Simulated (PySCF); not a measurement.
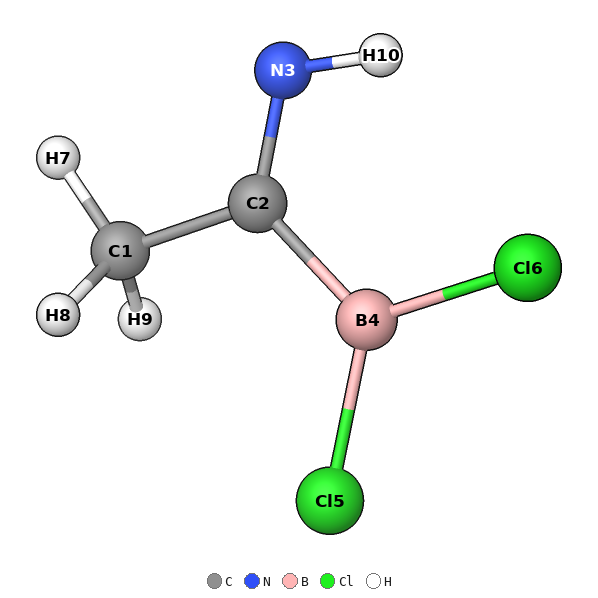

The computed structure is the end point of a PBE0-D3(BJ)/def2-SVP optimisation. No frequency run is at hand to confirm it as a minimum. Properties computed with delta-SCF UKS SCAN, pcX-2 on the ionised atom, pcseg-1 elsewhere, spin-free X2C (PySCF 2.14.0).

Give the core-electron binding energies (to vacuum; p and d levels without spin–orbit splitting) of C1 1s, C2 1s, N3 1s, B4 1s, Cl5 1s, Cl5 2p.

```json
{"atom": "C1", "level": "1s", "binding energy (eV)": "291.1"}
{"atom": "C2", "level": "1s", "binding energy (eV)": "292.1"}
{"atom": "N3", "level": "1s", "binding energy (eV)": "404.8"}
{"atom": "B4", "level": "1s", "binding energy (eV)": "198.6"}
{"atom": "Cl5", "level": "1s", "binding energy (eV)": "2829.4"}
{"atom": "Cl5", "level": "2p", "binding energy (eV)": "207.4"}
```

The PySCF run behind this (10 atoms in its input) took 57 s on one thread (processor not recorded).
